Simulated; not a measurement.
# Atomic motion in the optical modes of ScAlN₂

ScAlN₂ in the trigonal space group R3̄m. Drawn are two of the zone-centre modes. The arrows give direction and relative size of each atom's displacement. Modes computed with PBEsol by linear response (a plane-wave cutoff of 420 eV and 12 × 12 × 12 k-points), at the computed lattice constants.

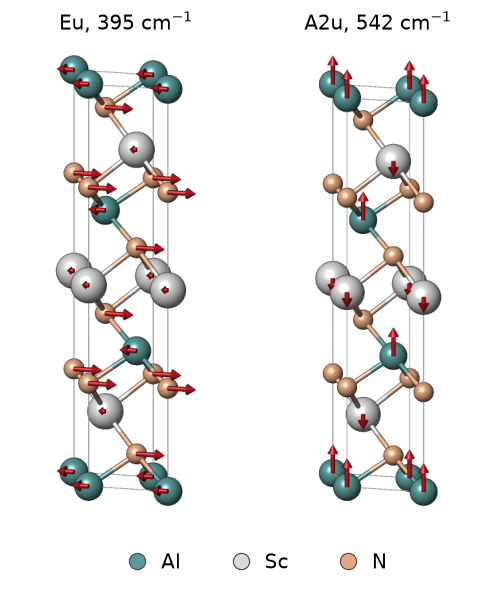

The Eu mode at 395 cm⁻¹ is twofold, so the motion can also point elsewhere; in it N has 68 % of the kinetic energy. It absorbs infrared light. The A2u mode at 542 cm⁻¹: Al has 67 % of the kinetic energy. It absorbs infrared light. The electric field that a polar vibration sets up near the zone centre splits off a longitudinal mode at a higher frequency, which isn't drawn here.

The structure was drawn up for calculations; no measured crystal of this kind stands behind it.

Cost of the run (DFPT phonons, PBEsol, ScAlN2, 4 atoms, k-mesh 12×12×12, cutoff 420 eV): 3.4 min of wall time on 2 threads of Arm Neoverse V2, shared host.
